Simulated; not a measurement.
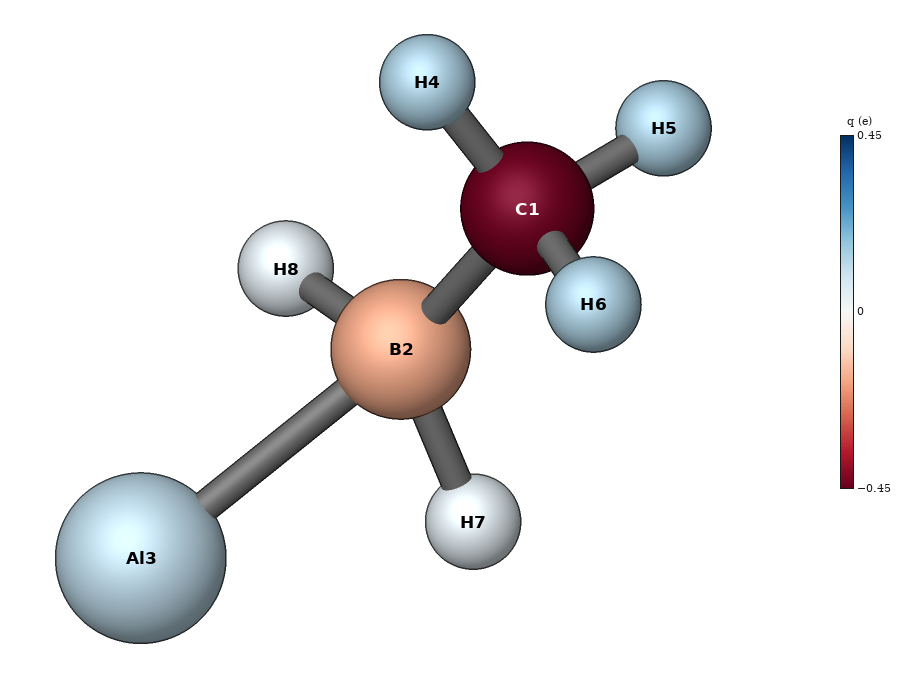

Atoms are coloured by their Mulliken charges. Charge 0, doublet. The computed structure is the end point of a PBE0-D4/def2-TZVP optimisation. No frequency run is at hand to confirm it as a minimum. Method: UKS PBE0-D4/def2-TZVP.

Which atom carries the highest charge (most positive or least negative)?

Answer. H5 (0.14 e).

And the lowest?

Answer. C1 (−0.44 e).

Give the Mulliken charges atom by atom.

```
atom  value (e)
  C1      −0.44
  B2      −0.17
 Al3       0.11
  H4       0.13
  H5       0.14
  H6       0.13
  H7       0.04
  H8       0.04
```

Mulliken values depend strongly on the basis set and can even reverse the polarity of a bond.

Run time: the PBE0-D4/def2-TZVP run behind this (8 atoms in its input) took 6.5 s of wall time on 2 threads of AMD EPYC 9R45. The host was shared with other jobs. The program was a development build.
